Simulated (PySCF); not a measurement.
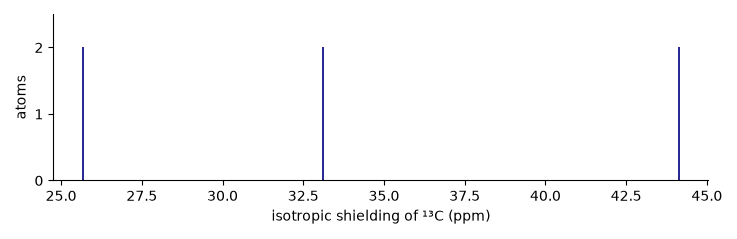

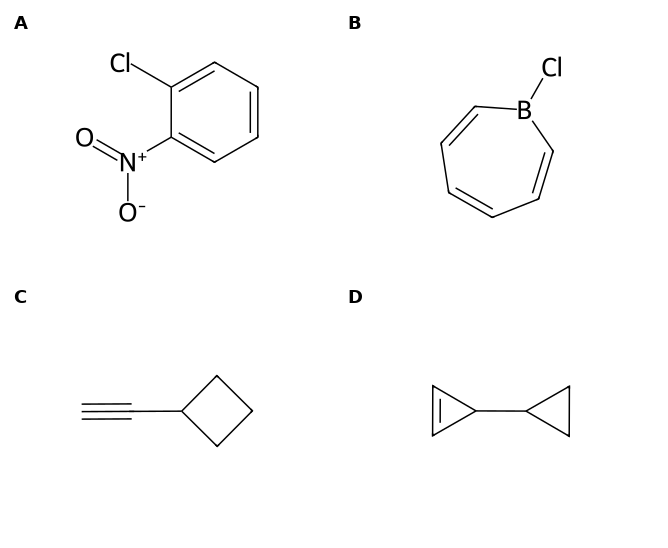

The sticks are computed shieldings of one of the molecules, for one fixed geometry (GFN2-xTB) without averaging over rotations. Low shielding means a high chemical shift. Method: GIAO PBE0/pcSseg-1 NMR shielding, non-relativistic, gas phase (PySCF 2.14.0).

Which molecule gives this pattern?

B, `ClB1C=CC=CC=C1`. Its 6 C atoms give lines at 25.7 (2 atoms), 33.1 (2 atoms), 44.1 (2 atoms) ppm.

The geometry is semi-empirical. Around B such bond lengths and angles can be off by a tenth of an ångström or more and by several degrees, and values that hang on the shape move with them.

Time and hardware: 4 timed runs behind this (PBE0/pcSseg-1 NMR shielding; inputs of 14 atoms) took 12 to 26 s of wall time each, on one thread (processor not recorded).
